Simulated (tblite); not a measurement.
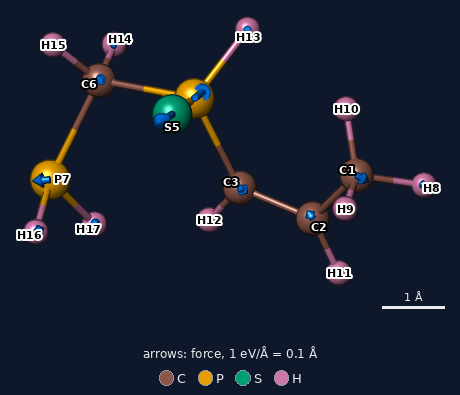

Starting geometry of C₄H₁₀P₂S with the computed forces as blue arrows. The picture is a ball-and-stick view, seen at a tilt.

Theory: GFN2-xTB geometry optimisation, gas phase in tblite 0.8.0. 

### What follows when this structure is relaxed?

It isn't relaxed: the largest force vector, on the S atom, is 10.53 eV/Å. The final displacements have little in common with the starting forces (cosine between the two patterns 0.14). An H atom moves most after the best rigid fit: 1.10 Å. By element the largest moves are H 1.10 Å, S 0.81 Å, P 0.50 Å, C 0.31 Å. Near-neighbour distances that change, for instance: P–S 1.758 → 1.933 Å, H–P 1.468 → 1.393 Å, C–P 1.769 → 1.808 Å, C–P 1.808 → 1.845 Å. Among the angles between lasting bonds that change: H–P–H 110.7° → 91.4°, C–P–H 113.7° → 96.0°, C–P–H 111.1° → 94.8°. Among other motions, groups turn about C–P by about 35°, C–C by about 30°. Over 110 geometry steps the energy falls by 51.7 kcal/mol. The run took 1.4 s on 1 thread of Arm Neoverse N1, on a shared host.
